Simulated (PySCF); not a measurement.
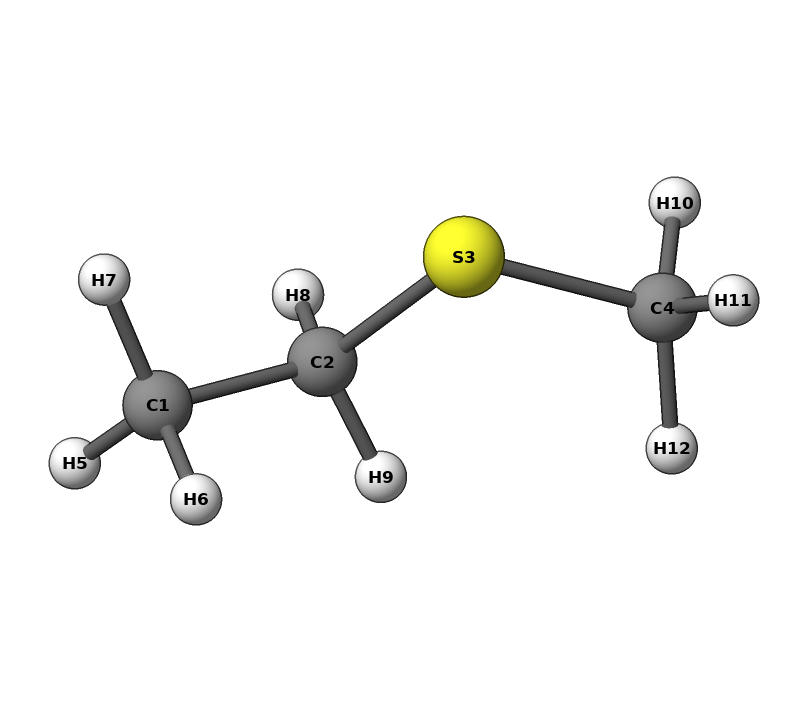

The questions are on isotropic NMR shieldings of the C atoms. Geometry: a frame of a GFN2-xTB molecular-dynamics simulation, not a minimum. Properties computed with GIAO PBE0/pcSseg-1 NMR shielding, non-relativistic, gas phase (PySCF 2.14.0).

Give the isotropic NMR shieldings of the C atoms atom by atom.

```tsv
atom	σ (ppm)
C1	163.6
C2	147.5
C4	153.6
```

Cost: the PBE0/pcSseg-1 NMR shielding run behind this (12 atoms in its input) needed 33 s of wall time on one thread (processor not recorded).
